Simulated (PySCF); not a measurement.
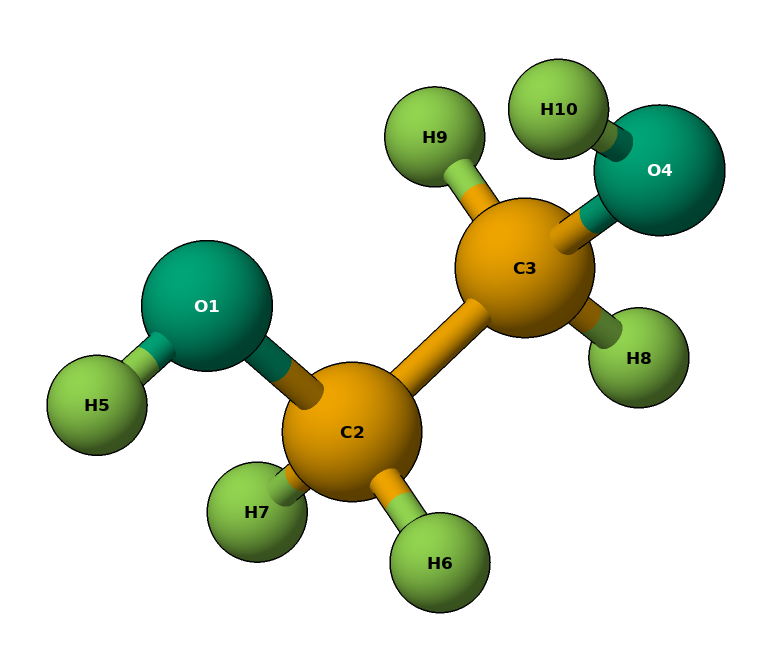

Every bond is drawn as one stick. The geometry was computed by an optimisation with GFN2-xTB. No frequency run is at hand to confirm it as a minimum. Computed with PBE0/pcSseg-1 (PySCF 2.14.0).

List the Mayer bond orders of O1–C2, O1–H5, C2–C3, C2–H6, C2–H7, C3–O4, C3–H8, C3–H9, O4–H10.

| bond | Mayer order | length (Å) |
| --- | --- | --- |
| O1–C2 | 0.96 | 1.415 |
| O1–H5 | 0.95 | 0.962 |
| C2–C3 | 1.03 | 1.530 |
| C2–H6 | 0.94 | 1.098 |
| C2–H7 | 0.94 | 1.098 |
| C3–O4 | 0.96 | 1.402 |
| C3–H8 | 0.95 | 1.092 |
| C3–H9 | 0.94 | 1.099 |
| O4–H10 | 0.94 | 0.966 |

The PBE0/pcSseg-1 NMR shielding run behind this (10 atoms in its input) took 5.3 s of wall time on one thread of Arm Neoverse V1, with a peak memory of 0.45 GiB. The host was shared, so the time is rough.
